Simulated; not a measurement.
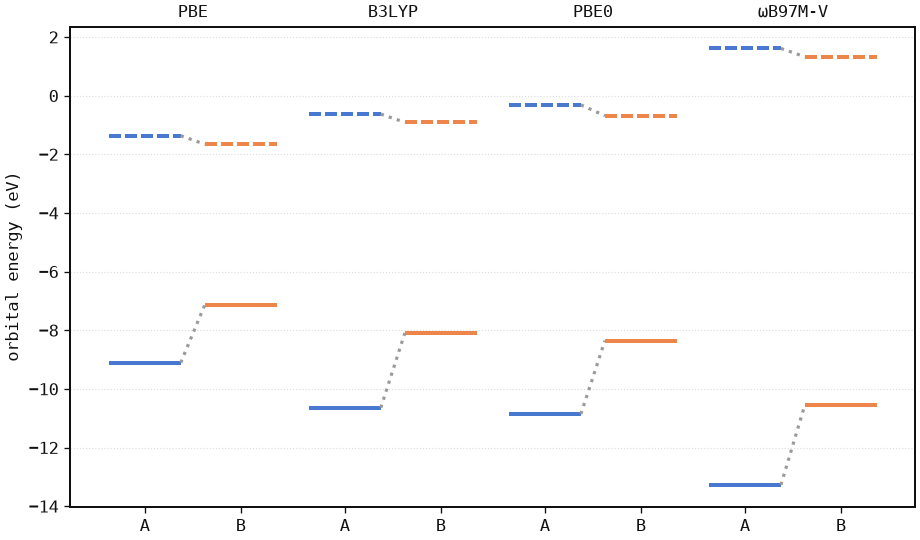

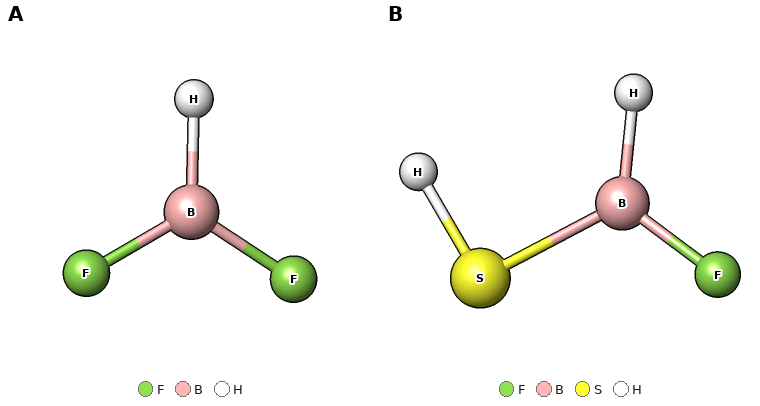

One change: A, BHF₂ (SMILES FBF), becomes B, BH₂SF (SMILES FBS). F on B is replaced by SH. HOMO (solid) and LUMO (dashed) computed in def2-TZVPP at PBE0-D4/def2-TZVP geometries, both minima by their frequencies, gas phase. Empty levels above zero depend strongly on the basis.

### What does the change do to HOMO and LUMO?

PBE: the HOMO rises by 1.97 eV, the LUMO falls by 0.29 eV, and the separation goes from 7.74 to 5.48 eV. B3LYP: the HOMO rises by 2.55 eV, the LUMO falls by 0.28 eV, and the separation goes from 10.01 to 7.19 eV. PBE0: the HOMO rises by 2.50 eV, the LUMO falls by 0.37 eV, and the separation goes from 10.54 to 7.67 eV. ωB97M-V: the HOMO rises by 2.74 eV, the LUMO falls by 0.28 eV, and the separation goes from 14.88 to 11.86 eV.

### Do the functionals agree on the effect?

They agree on the direction for both levels; the HOMO shift lies between 1.97 and 2.74 eV and the LUMO shift between −0.37 and −0.28 eV, while the separations themselves differ by up to 7.1 eV between functionals.
